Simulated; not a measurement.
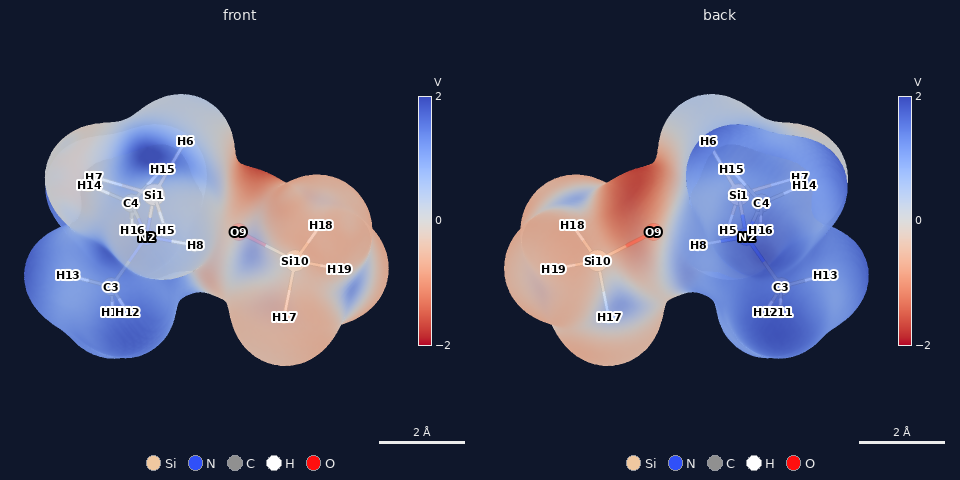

*C2H10NSi···H3OSi. The electrostatic potential painted on the density surface at 0.004 e/bohr³, seen from the front and from behind; red is negative and blue positive.*

A transition-state structure; geometry: PBE0-D4/def2-TZVP.

Theory: RKS PBE0-D4/def2-TZVPP.

Input

```
crystal:
  periodic: [false, false, false]
  atoms:
    - {symbol: Si, position_ang: [-0.527540, 1.436271, -0.111839]}
    - {symbol: N, position_ang: [0.842554, 0.202552, -0.100064]}
    - {symbol: C, position_ang: [1.353646, -0.120334, -1.429376]}
    - {symbol: C, position_ang: [1.900318, 0.507181, 0.860840]}
    - {symbol: H, position_ang: [-1.534302, 1.161124, -1.155403]}
    - {symbol: H, position_ang: [-0.951594, 1.852952, 1.236884]}
    - {symbol: H, position_ang: [0.247560, 2.613594, -0.645989]}
    - {symbol: H, position_ang: [0.051550, -0.558384, 0.303606]}
    - {symbol: O, position_ang: [-1.195469, -0.634615, 0.694642]}
    - {symbol: Si, position_ang: [-2.456605, -1.635680, 0.605068]}
    - {symbol: H, position_ang: [2.074574, -0.937715, -1.360538]}
    - {symbol: H, position_ang: [0.529352, -0.434274, -2.070412]}
    - {symbol: H, position_ang: [1.843925, 0.746334, -1.880680]}
    - {symbol: H, position_ang: [2.429289, 1.423840, 0.583221]}
    - {symbol: H, position_ang: [1.463006, 0.633857, 1.851874]}
    - {symbol: H, position_ang: [2.616390, -0.317213, 0.896501]}
    - {symbol: H, position_ang: [-2.635958, -2.214550, -0.765715]}
    - {symbol: H, position_ang: [-3.730387, -0.932620, 0.945233]}
    - {symbol: H, position_ang: [-2.320307, -2.792419, 1.542147]}
basis:
  gaussian: {orbitals: def2-TZVPP}
hamiltonian: {xc: pbe0, dispersion: d4}
output: {orbitals: {seedname: orbitals}}
```

Command:

```sh
dft run in.yaml --threads 4 --pin off --events-out ev --progress --plain --max-ram 41984MiB --backend cuda --devices 0, --max-vram 37GiB
```

Which sites attract a positive test charge, and which a negative one?

A positive charge is drawn to the negative regions and a negative charge to the positive ones. The most negative region (about −1.7 V, or −39 kcal/mol for a unit charge) lies over O9, the most positive (about +1.9 V, or +44 kcal/mol for a unit charge) over Si1, H11 and H16. O9 is a likely acceptor of a hydrogen bond.

Timing: the PBE0-D4/def2-TZVPP run behind this (19 atoms in its input) took 1.9 s (wall time) on one NVIDIA H100 GPU, with 4 threads of AMD EPYC 7R13. The host and GPU were shared, so the time is rough. The program was a development build.
